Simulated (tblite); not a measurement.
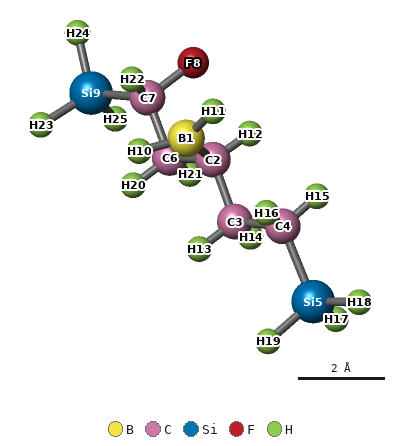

Figure 1. The structure as given in the input (ball-and-stick view, seen at a tilt; atoms are numbered from 1 in the order of the input).

Frequency calculation, with input and output: C$_{5}$H$_{16}$BFSi$_{2}$

C$_{5}$H$_{16}$BFSi$_{2}$, SMILES B[C@@H](CC[SiH3])C[C@@H](F)[SiH3], computed with GFN2-xTB harmonic vibrations, gas phase (tblite 0.8.0).

It belongs to a series of runs on one base structure; here: H on C replaced by CH2SiH3.

The input:
```
{"job": {"kind": "ir", "xc": "GFN2-xTB", "basis": "xTB"}, "charge": 0, "multiplicity": 1}
B      0.085002    -1.507991     1.183996
C      0.057633    -0.490996    -0.027991
C     -1.287582     0.270259    -0.025428
C     -2.487747    -0.649248    -0.230510
Si    -4.131755     0.297967    -0.342755
C      1.209885     0.525290     0.029932
C      2.573217    -0.152540    -0.012807
F      2.701510    -0.838409    -1.222152
Si     4.057908     1.057675     0.128620
H      0.373085    -1.121399     2.251166
H     -0.207826    -2.630331     1.039422
H      0.128948    -1.005489    -0.992512
H     -1.393630     0.804530     0.922201
H     -1.266073     1.019427    -0.822379
H     -2.334549    -1.233942    -1.140082
H     -2.530099    -1.367626     0.590412
H     -4.078426     1.245112    -1.459391
H     -5.224212    -0.652388    -0.556890
H     -4.359827     1.038614     0.900935
H      1.152197     1.104754     0.953575
H      1.136656     1.220272    -0.811386
H      2.612977    -0.936072     0.755401
H      3.993207     1.663386     1.459587
H      5.289466     0.293063    -0.049524
H      3.919103     2.070227    -0.916944
```

The first line tells a small driver script what to run in tblite; the rest is the geometry in Å.

Launched with:
```bash
OMP_NUM_THREADS=1 python <driver script> task.json out
```

The program's output:
```
mode    cm-1     km/mol
  1      34.0      0.35
  2      45.0      1.01
  3      64.2      0.37
  4      68.1      0.83
  5      99.9      0.11
  6     110.2      0.41
  7     125.6      0.21
  8     156.6      1.78
  9     163.5      0.54
 10     186.6      0.47
 11     214.1      0.86
 12     278.1      5.44
 13     321.7      0.91
 14     364.3      0.67
 15     422.1      3.47
 16     432.3     14.60
 17     511.3     36.72
 18     539.8     33.68
 19     551.1     88.21
 20     561.5     50.40
 21     735.7     11.09
 22     738.3      7.98
 23     759.2    181.70
 24     764.2     22.57
 25     774.8    128.23
 26     779.3    571.41
 27     785.5    214.89
 28     793.3    151.51
 29     796.2    208.29
 30     800.0    263.96
 31     822.8     52.11
 32     840.0      3.82
 33     890.4     11.43
 34     952.2     90.31
 35    1028.7      0.96
 36    1034.6     16.96
 37    1066.3     20.86
 38    1089.3      7.10
 39    1103.9     23.32
 40    1116.8     15.93
 41    1165.6      6.39
 42    1193.7     64.89
 43    1203.7      6.18
 44    1235.1      7.77
 45    1264.5      3.85
 46    1287.0      3.31
 47    1301.2     13.52
 48    1324.1      8.84
 49    1342.8      1.78
 50    1356.1      4.61
 51    1473.4      0.47
 52    1487.8      0.66
 53    1499.1      0.32
 54    2249.4    385.07
 55    2254.6    225.01
 56    2265.3    288.68
 57    2271.8    253.36
 58    2286.5    285.26
 59    2301.0    296.66
 60    2632.2     85.75
 61    2669.3    128.23
 62    2889.8     43.04
 63    2934.9     15.24
 64    2940.6     21.98
 65    2955.5     46.28
 66    2961.3     43.09
 67    2966.8     73.98
 68    2977.6     61.04
 69    2981.1     45.07
```

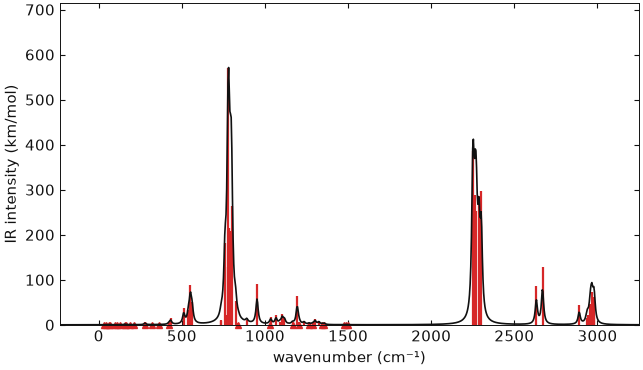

Figure 2. Harmonic infrared spectrum, unscaled: sticks (degenerate modes added up, dark ones marked on the axis) with a Lorentzian envelope of 16 cm⁻¹ full width, scaled to the tallest stick. 69 modes from 34 to 2981 cm⁻¹, none imaginary. The strongest line is at 779 cm⁻¹ (571 km/mol).

Results in brief:

| quantity | value |
| --- | --- |
| outcome | converged |
| total energy | −769.2717 eV |
| zero-point energy | 118.0730 kcal/mol |
| hardware | 1 CPU thread, shared host |
| wall time | 4.3 s |
| peak memory | 0.18 GiB |

Hardware used: one thread of AMD EPYC. The machine was shared with other jobs.
